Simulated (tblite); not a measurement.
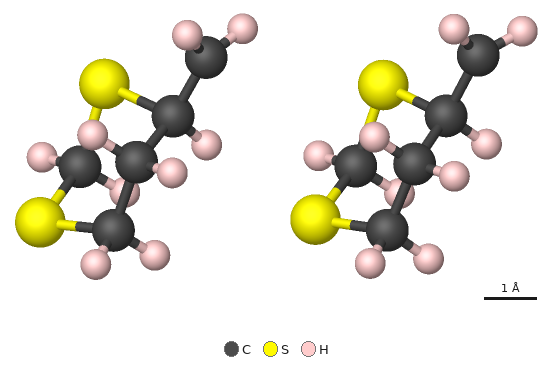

Two geometries of C5H9S2 (multiplicity 2), drawn at one scale. One is the start of a relaxation, the other its converged end. The picture is a ball-and-stick view, seen from a free direction.

Theory: GFN2-xTB geometry optimisation, gas phase (tblite 0.8.0). 

**Which geometry has the lower energy?**

The left one is the relaxed one. After 53 geometry steps the energy has fallen by 0.162 eV. An H atom moves most after the best rigid fit: 0.24 Å. By element the largest moves are H 0.24 Å, C 0.09 Å, S 0.06 Å. Among the contacts that change: C–S 1.817 → 1.952 Å, C–C 1.477 → 1.431 Å, C–S 1.802 → 1.823 Å, C–H 1.110 → 1.092 Å. Bond angles that change, for instance: S–C–H 108.6° → 100.3°, C–C–S 112.5° → 107.4°, C–C–H 107.8° → 112.6°. The run took 0.35 s on 1 thread of Arm Neoverse V1, with other jobs on the host.
